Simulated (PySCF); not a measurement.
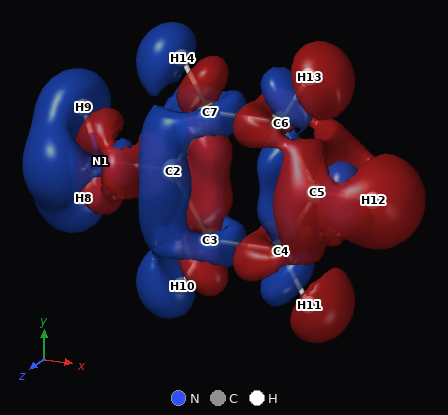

*C6H7N, SMILES `Nc1ccccc1`. Change of the electron density in a uniform field of 0.41 V/Å, surfaces at ±0.003 e/Å³ (blue: gain, red: loss).*

PySCF calculation, HF/6-311+G**, gas phase; geometry: GFN2-xTB. No frequency check shows the geometry to be a minimum. The basis has diffuse s and p functions alone, which still leaves polarisabilities too small, most of all across bonds.

Geometry (Å), atoms numbered from 1:

```
N1      -2.3094   -0.0001    0.0722
C2      -0.9297    0.0001   -0.0008
C3      -0.2192   -1.2004   -0.0021
C4       1.1617   -1.1958   -0.0013
C5       1.8606   -0.0001   -0.0013
C6       1.1618    1.1957   -0.0013
C7      -0.2190    1.2005   -0.0021
H8      -2.7709   -0.8467   -0.2180
H9      -2.7708    0.8470   -0.2180
H10     -0.7621   -2.1354   -0.0025
H11      1.6970   -2.1344   -0.0039
H12      2.9402   -0.0001   -0.0029
H13      1.6973    2.1342   -0.0039
H14     -0.7618    2.1356   -0.0025
```

Q: Along which Cartesian direction does the field point?

A: Along +x: electrons gather on the −x side, against the field.

Q: How large is the response?

A: The induced dipole is 1.85 D (along the field); α along this axis, from the fields in both directions, is 92 bohr³ (13.7 Å³).

Q: Which atoms gain and lose the most charge?

A: Electrons gather most on C2 (Hirshfeld charge changes by −0.016 e) and leave C5 most (+0.024 e); 0.146 electrons are displaced in all.

The PySCF run took 13 s on 1 thread of AMD EPYC 7R43 64-Core Processor (Zen 3) (shared host), peak memory 0.49 GiB.
